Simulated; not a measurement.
```sh
dft run in.yaml --threads 4 --pin off --events-out ev --progress --plain --max-ram 9574MiB
```

```yaml
crystal:
  periodic: [false, false, false]
  atoms:
    - {symbol: Si, position_ang: [-0.085415, 0.137847, 0.929862]}
    - {symbol: Cl, position_ang: [0.185814, 0.460585, 2.939636]}
    - {symbol: H, position_ang: [1.195879, 0.397632, 0.234551]}
    - {symbol: H, position_ang: [-1.133959, 1.062552, 0.442139]}
    - {symbol: H, position_ang: [-0.504294, -1.268428, 0.731494]}
basis:
  gaussian: {orbitals: "def2-TZVPPD.json"}
hamiltonian: {xc: {name: wB97X-V}}
```

What structure does this define?

It has 5 atoms: 1 chlorine, 3 hydrogen and 1 silicon (ClH₃Si). This geometry has C3v symmetry. Coordination: 1 Si tetrahedral.

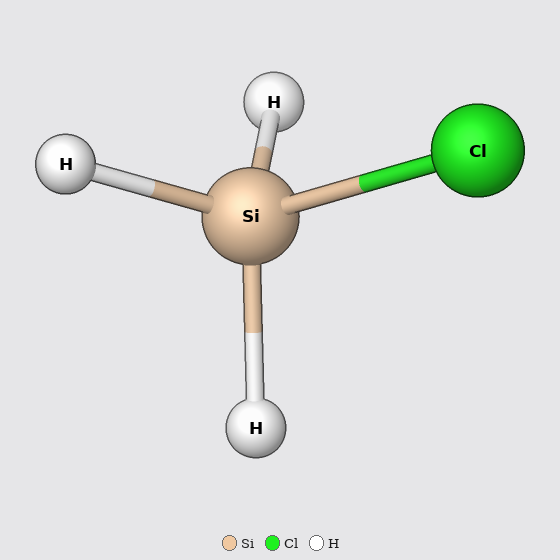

Timing: the wB97X-V/def2-TZVPPD run behind this (5 atoms in its input) needed 0.85 s (wall time) on 4 threads of AMD EPYC 9R45. The host was shared with other jobs. The program was a development build.
